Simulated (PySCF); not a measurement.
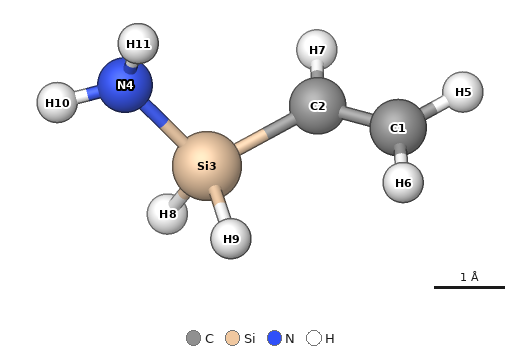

Figure 1. The structure (ball-and-stick view, seen at a tilt; atoms are numbered from 1 in the order of the input). Bond lengths as drawn: C–C 1.34 Å, C–H 1.10 Å, C–Si 1.87 Å, H–N 1.01 Å, H–Si 1.50 Å and N–Si 1.73 Å.

# Two runs on C₂H₇NSi

System: C₂H₇NSi, SMILES C=C[SiH2]N.
Method of run 1: GIAO PBE0/6-31G NMR shielding, non-relativistic, gas phase (PySCF 2.14.0).

The geometry comes from this level: PBE0-D3(BJ)/def2-SVP. Text and figures count atoms from 1; the logs count them from 0 in places.

The input, run 1:
```
{"job": {"kind": "nmr", "xc": "PBE0", "basis": "6-31G", "pop": true}, "charge": 0, "multiplicity": 1}
C     -2.035593     0.086315    -0.289767
C     -0.917663     0.213161     0.434816
Si     0.696066    -0.603051    -0.032355
N      1.941159     0.599322    -0.122895
H     -2.978743     0.565609    -0.002618
H     -2.058273    -0.508810    -1.210560
H     -0.953903     0.827169     1.344859
H      1.151144    -1.578932     1.006246
H      0.417580    -1.374488    -1.293917
H      2.912011     0.309713    -0.080845
H      1.830863     1.375421    -0.766829
```

The first line tells a small driver script what to run in PySCF; the rest is the geometry in Å.

Launched with:
```bash
OMP_NUM_THREADS=1 python <driver script> task.json out
```

Hardware: 1 CPU thread, shared host.

Output (run 1):
```
coarse grid: 9200 points
cycle   1  E = -424.2743606065  dE =  2.138e-01  |g| = 4.499e-01  |ddm| = 2.878e+00
cycle   2  E = -424.2437938198  dE =  3.057e-02  |g| = 5.772e-01  |ddm| = 9.625e-01
cycle   3  E = -424.3229638450  dE = -7.917e-02  |g| = 5.895e-02  |ddm| = 5.871e-01
cycle   4  E = -424.3238036798  dE = -8.398e-04  |g| = 2.111e-02  |ddm| = 8.192e-02
cycle   5  E = -424.3239173836  dE = -1.137e-04  |g| = 7.378e-03  |ddm| = 2.439e-02
cycle   6  E = -424.3239314698  dE = -1.409e-05  |g| = 1.563e-03  |ddm| = 7.517e-03
cycle   7  E = -424.3239322005  dE = -7.308e-07  |g| = 1.121e-04  |ddm| = 2.058e-03
final grid: 82944 points
cycle   8  E = -424.2806901291  dE = -6.295e-06  |g| = 6.790e-03  |ddm| = 1.277e-02
cycle   9  E = -424.2806843524  dE =  5.777e-06  |g| = 8.534e-03  |ddm| = 1.400e-02
cycle  10  E = -424.2807016400  dE = -1.729e-05  |g| = 7.715e-04  |ddm| = 7.796e-03
cycle  11  E = -424.2807017968  dE = -1.568e-07  |g| = 7.835e-05  |ddm| = 8.391e-04
cycle  12  E = -424.2807017977  dE = -9.409e-10  |g| = 5.803e-05  |ddm| = 1.387e-04
cycle  13  E = -424.2807017986  dE = -8.993e-10  |g| = 1.290e-05  |ddm| = 6.036e-05
converged SCF energy = -424.2807017986

GIAO shielding tensors (ppm)
atom      isotropic    diamagn.    paramagn.     s11        s22        s33       span
  0 C       63.951     255.539    -191.588    -52.143     68.830    175.166    227.309
  1 C       67.130     258.392    -191.262    -39.945     55.950    185.386    225.332
  2 Si     451.306     881.180    -429.874    411.315    454.016    488.588     77.273
  3 N      269.680     322.152     -52.472    237.333    263.682    308.024     70.691
  4 H       26.001      29.195      -3.194     22.949     25.850     29.205      6.256
  5 H       26.016      31.135      -5.119     22.804     25.479     29.764      6.960
  6 H       25.945      30.551      -4.606     24.730     25.463     27.642      2.912
  7 H       27.652      29.590      -1.938     24.243     25.731     32.982      8.739
  8 H       27.684      30.225      -2.541     23.883     26.200     32.970      9.086
  9 H       33.384      30.286       3.099     25.175     28.533     46.446     21.271
 10 H       33.611      30.839       2.772     25.441     30.043     45.348     19.907
```

Run 2 used a changed input.

The two runs side by side:

| quantity | run 1 | run 2 |
| --- | --- | --- |
| outcome | converged | converged |
| total energy (hartree) | −424.280702 | −419.339783 |
| HOMO (eV) | −6.84 | −3.64 |
| LUMO (eV) | −0.03 | 3.49 |
| dipole moment (D) | 1.11 | 1.02 |
| shielding of C1 (ppm) | 64.0 | 119.2 |
| shielding of C2 (ppm) | 67.1 | 121.5 |
| shielding of Si3 (ppm) | 451.3 | 552.1 |
| shielding of N4 (ppm) | 269.7 | 336.0 |
| shielding of H6 (ppm) | 26.0 | 27.0 |
| shielding of H8 (ppm) | 27.7 | 30.2 |
| shielding of H9 (ppm) | 27.7 | 30.1 |
| SCF iterations | 13 | 11 |
| basis functions | 54 | 31 |
| wall time (shared host) | 6.1 s | 3.1 s |

Which change of the input explains these differences?

The change (lines with − go, lines with + come):
```diff
-"basis": "6-31G"
+"basis": "STO-3G"
```

The total energy of run 2 is 3100.5 kcal/mol higher, which measures the change of settings and not a stability. The HOMO goes from −6.84 to −3.64 eV. The LUMO goes from −0.03 to 3.49 eV. The dipole moment goes from 1.11 to 1.02 D. Of all shieldings, the largest change is that of Si3, by +100.8 ppm. The SCF takes 11 iterations against 13. The basis functions go from 54 to 31.

Output (run 2):
```
coarse grid: 9200 points
cycle   1  E = -419.2967515333  dE =  1.195e-01  |g| = 4.484e-01  |ddm| = 3.955e+00
cycle   2  E = -419.3035678913  dE = -6.816e-03  |g| = 4.357e-01  |ddm| = 1.176e+00
cycle   3  E = -419.3597581388  dE = -5.619e-02  |g| = 8.314e-02  |ddm| = 6.373e-01
cycle   4  E = -419.3617085144  dE = -1.950e-03  |g| = 2.611e-02  |ddm| = 1.224e-01
cycle   5  E = -419.3619135400  dE = -2.050e-04  |g| = 3.926e-03  |ddm| = 3.507e-02
cycle   6  E = -419.3619189740  dE = -5.434e-06  |g| = 4.360e-04  |ddm| = 6.840e-03
final grid: 82944 points
cycle   7  E = -419.3397794112  dE = -6.045e-06  |g| = 3.146e-03  |ddm| = 1.155e-02
cycle   8  E = -419.3397805505  dE = -1.139e-06  |g| = 2.566e-03  |ddm| = 8.041e-03
cycle   9  E = -419.3397826183  dE = -2.068e-06  |g| = 1.834e-04  |ddm| = 3.690e-03
cycle  10  E = -419.3397826292  dE = -1.085e-08  |g| = 5.604e-05  |ddm| = 3.172e-04
cycle  11  E = -419.3397826299  dE = -7.610e-10  |g| = 2.766e-05  |ddm| = 9.347e-05
converged SCF energy = -419.3397826299

GIAO shielding tensors (ppm)
atom      isotropic    diamagn.    paramagn.     s11        s22        s33       span
  0 C      119.247     253.083    -133.836     19.249    130.452    208.039    188.790
  1 C      121.497     254.265    -132.768     23.987    110.492    230.013    206.027
  2 Si     552.061     868.643    -316.581    512.708    542.843    600.633     87.924
  3 N      335.991     311.642      24.349    294.405    307.013    406.555    112.150
  4 H       26.808      29.809      -3.001     23.680     25.890     30.855      7.175
  5 H       27.018      31.983      -4.965     23.787     25.811     31.456      7.669
  6 H       26.614      31.373      -4.758     25.040     25.964     28.839      3.799
  7 H       30.151      31.303      -1.152     26.491     27.552     36.410      9.920
  8 H       30.098      32.494      -2.396     26.086     28.224     35.984      9.899
  9 H       34.344      30.277       4.067     24.855     30.414     47.762     22.906
 10 H       34.584      31.082       3.501     24.981     31.750     47.020     22.040
```

Hardware used for the timed runs behind this: one thread of Arm Neoverse N1. The machines were shared with other jobs.
